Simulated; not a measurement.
CH7BOSi: several calculations on one system

Part 1: Relaxation

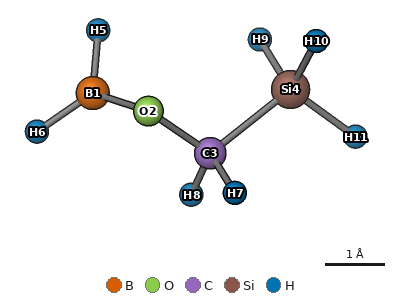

This is the input geometry for a relaxation of CH$_{7}$BOSi. The picture is a ball-and-stick view, seen at a tilt.

The run was meant to prepare an end point of a later path (torsion) calculation, from a guessed geometry; whether the relaxed structure still is that end point isn't judged here.

These are results of RKS PBE-D4/6-31G*, not measurements.

Input file:
```yaml
crystal:
  periodic: [false, false, false]
  atoms:
    - { symbol: B, position_ang: [-0.2308, 1.7014, 0.838] }
    - { symbol: O, position_ang: [0.8629, 0.9847, 0.2898] }
    - { symbol: C, position_ang: [0.6064, -0.3978, 0.419] }
    - { symbol: Si, position_ang: [-0.1468, -1.0869, -1.0879] }
    - { symbol: H, position_ang: [-1.1763, 2.0315, 0.1] }
    - { symbol: H, position_ang: [-0.2897, 2.0967, 1.9579] }
    - { symbol: H, position_ang: [1.6533, -0.8991, 0.5011] }
    - { symbol: H, position_ang: [0.1248, -0.6658, 1.3547] }
    - { symbol: H, position_ang: [-1.5536, -0.4812, -1.1695] }
    - { symbol: H, position_ang: [0.5749, -0.7853, -2.2589] }
    - { symbol: H, position_ang: [-0.3598, -2.5552, -0.9235] }
basis:
  gaussian: { orbitals: "6-31G*" }
hamiltonian:
  xc: pbe
  dispersion: d4
relax:
  f_tol: 0.015
  max_steps: 40
```

Launched with:
```bash
dft run input.yaml --threads 1 --pin off --max-ram 2048MiB --backend cpu --events-out ev --progress --plain --runs-dir out
```

Q: What does the optimiser find from here?

A: Over 17 accepted moves (20 points after the start) the energy falls by 1.276 eV. Largest force component: 3.2 eV/Å at the start, 0.0034 eV/Å at the end. The line search rejected the trial steps at points 11, 17, 18 of the run, counted from 0. H5 moves most after the best rigid fit: 1.49 Å. Largest moves by element: H 1.49 Å, O 0.37 Å, Si 0.22 Å, B 0.19 Å, C 0.07 Å. Among the contacts that change: C3–Si4 1.820 → 1.914 Å, Si4–H10 1.408 → 1.498 Å, B1–O2 1.418 → 1.355 Å, C3–H7 1.164 → 1.105 Å. Bond angles that change, for instance: B1–O2–C3 108.6° → 121.5°, H5–B1–H6 115.6° → 123.7°, Si4–C3–H8 115.9° → 111.0°. Among other motions, groups turn about B1–O2 by about 90°, O2–C3 by about 25°. The run took of the order of 30 core-seconds on a shared host.

The structure at the end:

```xyz
11

B    -0.2189    1.8873    0.8792
O     0.5418    1.0656    0.1162
C     0.5965   -0.3553    0.3628
Si   -0.2257   -1.2910   -1.0906
H    -0.2065    3.0527    0.5721
H    -0.8567    1.4442    1.8107
H     1.6613   -0.6374    0.4475
H     0.1033   -0.6026    1.3228
H    -1.6679   -0.8940   -1.1839
H     0.4658   -0.9577   -2.3767
H    -0.1277   -2.7686   -0.8396
```

After the run, drawn alike:

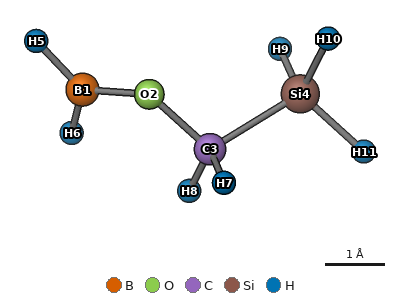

Part 2: Relaxation

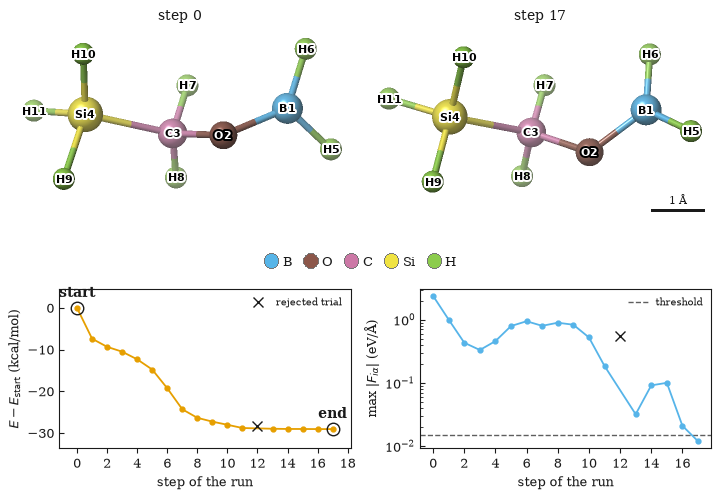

First and last geometry of a relaxation of CH7BOSi, with the history of the run. The picture is a ball-and-stick view, seen at a tilt.

The run was meant to prepare an end point of a later path (torsion) calculation, from a guessed geometry; whether the relaxed structure still is that end point isn't judged here.

The calculation used an electronic-structure code, RKS PBE-D4/6-31G*.

Input file:
```yaml
crystal:
  periodic: [false, false, false]
  atoms:
    - { symbol: B, position_ang: [-0.2308, 1.7014, 0.838] }
    - { symbol: O, position_ang: [0.8629, 0.9847, 0.2898] }
    - { symbol: C, position_ang: [0.6064, -0.3978, 0.419] }
    - { symbol: Si, position_ang: [2.13179, -1.33933, 0.73466] }
    - { symbol: H, position_ang: [-1.1763, 2.0315, 0.1] }
    - { symbol: H, position_ang: [-0.2897, 2.0967, 1.9579] }
    - { symbol: H, position_ang: [-0.03091, -0.50385, 1.3868] }
    - { symbol: H, position_ang: [-0.04363, -0.79435, -0.35528] }
    - { symbol: H, position_ang: [2.95037, -1.25988, -0.56003] }
    - { symbol: H, position_ang: [2.88533, -0.83357, 1.81143] }
    - { symbol: H, position_ang: [1.80887, -2.78644, 0.90753] }
basis:
  gaussian: { orbitals: "6-31G*" }
hamiltonian:
  xc: pbe
  dispersion: d4
relax:
  f_tol: 0.015
  max_steps: 40
output:
  orbitals: {}
```

Run as
```bash
dft run input.yaml --threads 1 --pin off --max-ram 2048MiB --backend cpu --events-out ev --progress --plain --runs-dir out
```

> Did the run converge, and what did it change?

It converged. The largest move after the best rigid fit is that of H5, 1.42 Å. Largest moves by element: H 1.42 Å, O 0.64 Å, C 0.36 Å, B 0.13 Å, Si 0.12 Å. Among the contacts that change: C3–Si4 1.820 → 1.914 Å, Si4–H10 1.408 → 1.499 Å, B1–O2 1.418 → 1.355 Å, C3–H7 1.164 → 1.107 Å. Bond angles that change, for instance: B1–O2–C3 108.6° → 121.6°, H5–B1–H6 115.6° → 123.7°, O2–C3–H8 113.6° → 107.6°. Among other motions, groups turn about B1–O2 by about 95°, O2–C3 by about 40°. The energy falls by 29.0 kcal/mol in 16 accepted moves (17 points after the start). The largest force component goes from 2.4 to 0.012 eV/Å. The line search rejected the trial step at point 12 of the run, counted from 0.

```
step  E − E(0), kcal/mol  largest force component, eV/Å      note
   0                0.00                         2.3785          
   1               -7.36                         1.0020          
   2               -9.31                         0.4323          
   3              -10.47                         0.3316          
   4              -12.30                         0.4583          
   5              -14.75                         0.7936          
   6              -19.24                         0.9451          
   7              -24.28                         0.7997          
   8              -26.32                         0.8956          
   9              -27.24                         0.8324          
  10              -27.99                         0.5242          
  11              -28.77                         0.1853          
  12              -28.30                         0.5579  rejected
  13              -28.94                         0.0319          
  14              -28.99                         0.0913          
  15              -29.00                         0.1003          
  16              -29.02                         0.0210          
  17              -29.02                         0.0120
```

Part 3: Path

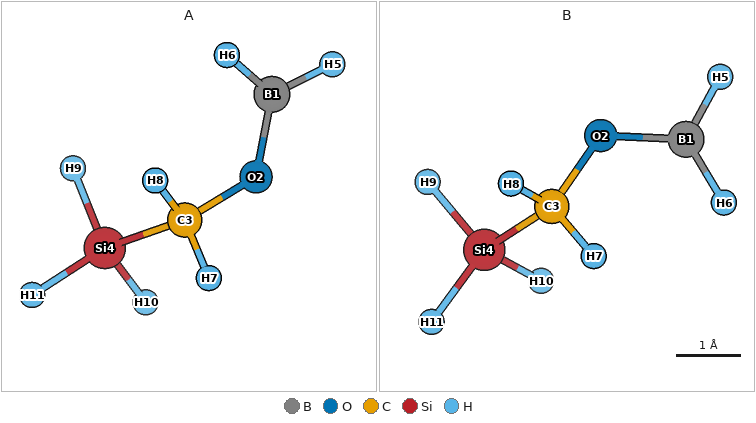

The two relaxed end points of a path for CH₇BOSi. A ball-and-stick model, seen from a free direction.

All numbers below come from RKS PBE-D4/6-31G*.

Set-up: 9 movable images; climbing image; force threshold 0.03 eV/Å; iteration limit 60.

Start:
```xyz
11

B    -0.2526    1.8887    0.8667
O     0.5135    1.0814    0.0937
C     0.6145   -0.3348    0.3522
Si   -0.2141   -1.3078   -1.0730
H    -0.2806    3.0510    0.5487
H    -0.8557    1.4370    1.8169
H     1.6886   -0.5858    0.4145
H     0.1508   -0.5865    1.3256
H    -1.6688   -0.9528   -1.1361
H     0.4377   -0.9678   -2.3779
H    -0.0680   -2.7795   -0.8106
```

End:
```xyz
11

B     0.0738    1.9712    0.7036
O    -0.6035    0.7990    0.6498
C     0.0819   -0.4699    0.6186
Si   -0.1980   -1.3043   -1.0813
H    -0.6020    2.9693    0.7023
H     1.2856    1.9795    0.7560
H     1.1620   -0.3344    0.8216
H    -0.3381   -1.0955    1.4266
H    -1.6637   -1.4887   -1.3287
H     0.3843   -0.4400   -2.1587
H     0.4830   -2.6432   -1.0892
```

> Predict the minimum-energy path and its barrier.

The barrier is about 0.071 eV in both directions, with image 5 at the top; the ends have the same energy. The motion is a rotation about the O2–C3 bond by about 135°. No bond forms or breaks between the ends. Bond angles that change up to the highest image, for instance: O2–C3–H7 107.5° → 109.9°. The band is converged.

Energies of the converged images:

```csv
image,path (Å),E (eV)
0,0.00,0.000
1,0.41,0.006
2,0.82,0.023
3,1.22,0.045
4,1.63,0.065
5,2.04,0.071
6,2.43,0.061
7,2.81,0.042
8,3.19,0.021
9,3.58,0.005
10,3.96,0.000
```

The geometry at the top of the path:

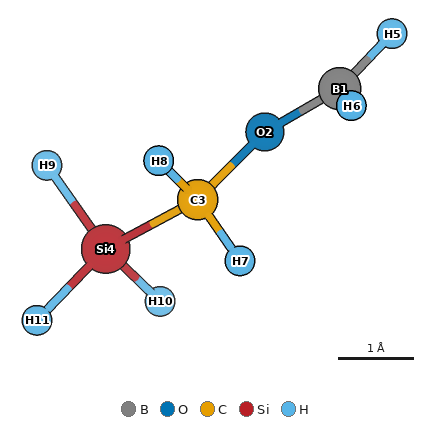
